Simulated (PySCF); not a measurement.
# NMR shielding calculation of C$_{3}$H$_{12}$Si$_{2}$

C$_{3}$H$_{12}$Si$_{2}$, computed with GIAO X3LYP/pcSseg-1 NMR shielding, non-relativistic, gas phase (PySCF 2.14.0).

The geometry comes from this level: GFN2-xTB. It belongs to a series of runs on one base structure; here: X3LYP/pcSseg-1; grid level 1; conv 1e-07. Figures and captions count atoms from 1; the log counts them from 0 in places.

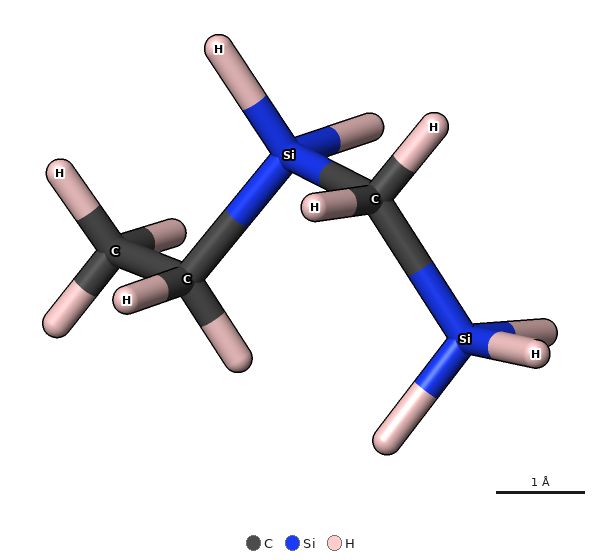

**Figure 1.** The structure (stick view, seen at a tilt).

Input
```
{"job": {"kind": "nmr", "xc": "X3LYP", "basis": "pcSseg-1", "pop": true, "grid": 1, "scf": {"conv": 1e-07}}, "charge": 0, "multiplicity": 1}
C      2.676716     0.341954    -0.095185
C      1.216057     0.461108     0.321440
Si     0.182062    -1.062198    -0.154517
C     -1.621028    -0.810870     0.392000
Si    -2.491490     0.740396    -0.271449
H      2.756894     0.225686    -1.173552
H      3.242061     1.227048     0.194163
H      3.139645    -0.524502     0.371763
H      0.788721     1.353453    -0.139617
H      1.166686     0.620311     1.400531
H      0.737007    -2.257733     0.503143
H      0.238535    -1.267088    -1.608860
H     -2.191174    -1.687850     0.086333
H     -1.663655    -0.793679     1.481418
H     -1.877738     1.945518     0.292348
H     -2.401985     0.786344    -1.732890
H     -3.904312     0.714132     0.123019
```

The first line tells a small driver script what to run in PySCF; the rest is the geometry in Å.

Launch command:
```bash
OMP_NUM_THREADS=1 python <driver script> task.json out
```

Output
```
final grid: 58032 points
cycle   1  E = -700.3255780897  dE = -1.894e-02  |g| = 4.973e-01  |ddm| = 3.472e+00
cycle   2  E = -700.2901222031  dE =  3.546e-02  |g| = 6.086e-01  |ddm| = 9.186e-01
cycle   3  E = -700.3889549464  dE = -9.883e-02  |g| = 3.713e-02  |ddm| = 5.668e-01
cycle   4  E = -700.3893053395  dE = -3.504e-04  |g| = 1.559e-02  |ddm| = 5.912e-02
cycle   5  E = -700.3893624676  dE = -5.713e-05  |g| = 5.298e-03  |ddm| = 1.856e-02
cycle   6  E = -700.3893692235  dE = -6.756e-06  |g| = 8.986e-04  |ddm| = 4.523e-03
cycle   7  E = -700.3893694223  dE = -1.987e-07  |g| = 2.545e-04  |ddm| = 1.100e-03
cycle   8  E = -700.3893694380  dE = -1.578e-08  |g| = 5.318e-05  |ddm| = 2.317e-04
converged SCF energy = -700.3893694380

GIAO shielding tensors (ppm)
atom      isotropic    diamagn.    paramagn.     s11        s22        s33       span
  0 C      170.226     243.772     -73.546    162.902    163.702    184.074     21.172
  1 C      173.535     253.619     -80.084    164.552    172.126    183.927     19.375
  2 Si     370.627     881.791    -511.164    335.430    354.384    422.068     86.638
  3 C      193.775     256.025     -62.251    185.220    192.995    203.110     17.889
  4 Si     412.572     879.601    -467.030    385.641    393.577    458.497     72.856
  5 H       30.836      29.584       1.252     26.368     29.305     36.835     10.467
  6 H       30.290      27.932       2.359     25.217     27.897     37.757     12.540
  7 H       30.802      28.959       1.843     26.336     29.133     36.937     10.601
  8 H       30.918      34.523      -3.605     25.296     31.110     36.347     11.050
  9 H       31.136      33.462      -2.327     26.106     30.905     36.396     10.289
 10 H       27.572      30.882      -3.310     23.903     26.309     32.503      8.601
 11 H       27.803      31.445      -3.642     24.668     26.639     32.102      7.434
 12 H       32.066      30.533       1.533     26.673     29.260     40.266     13.594
 13 H       32.033      32.480      -0.447     27.502     29.496     39.100     11.598
 14 H       27.981      30.424      -2.443     24.180     27.466     32.298      8.118
 15 H       28.022      29.797      -1.774     24.756     26.434     32.876      8.121
 16 H       27.790      28.648      -0.858     24.171     25.484     33.714      9.544
```

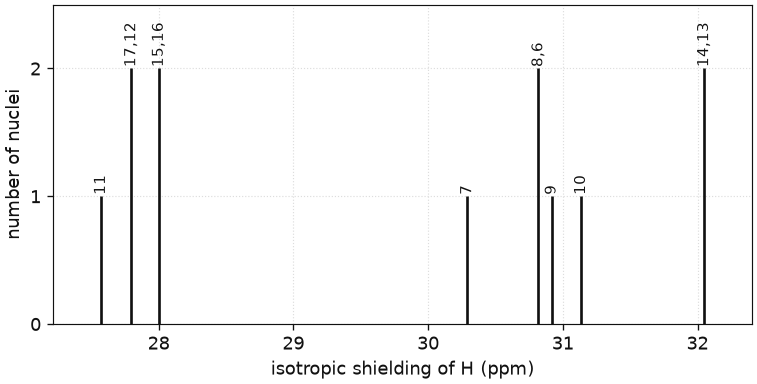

**Figure 2.** Isotropic shieldings of the hydrogen nuclei in this fixed geometry, labelled by atom number; shielding grows to the right, so chemical shift grows to the left. The least shielded is H11 (27.6 ppm), the most shielded H13 (32.1 ppm).

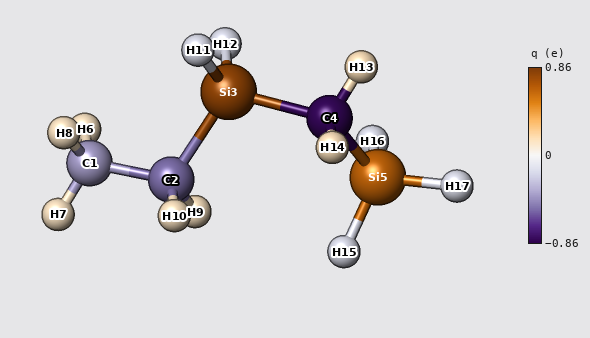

**Figure 3.** IAO charges, as the colour of each atom (ball-and-stick view, seen at a tilt; atoms are numbered from 1 in the order of the input). By element: C −0.82 to −0.39, Si +0.64 to +0.79 and H −0.14 to +0.15 e.

Summary

```json
{"quantity": "outcome", "value": "converged"}
{"quantity": "total energy", "value": "−700.389369 hartree"}
{"quantity": "HOMO", "value": "−8.12 eV"}
{"quantity": "LUMO", "value": "0.55 eV"}
{"quantity": "dipole moment", "value": "0.50 D"}
{"quantity": "isotropic shielding, C", "value": "170.2 to 193.8 ppm"}
{"quantity": "isotropic shielding, Si", "value": "370.6 to 412.6 ppm"}
{"quantity": "isotropic shielding, H", "value": "27.6 to 32.1 ppm"}
{"quantity": "hardware", "value": "1 CPU thread, shared host"}
{"quantity": "wall time", "value": "12 s"}
{"quantity": "peak memory", "value": "0.72 GiB"}
```

Notes

Settings chosen away from the usual ones: X3LYP/pcSseg-1; grid level 1; conv 1e-07.

Hardware: one thread of Intel Xeon Platinum 8488C. The machine was shared with other jobs.
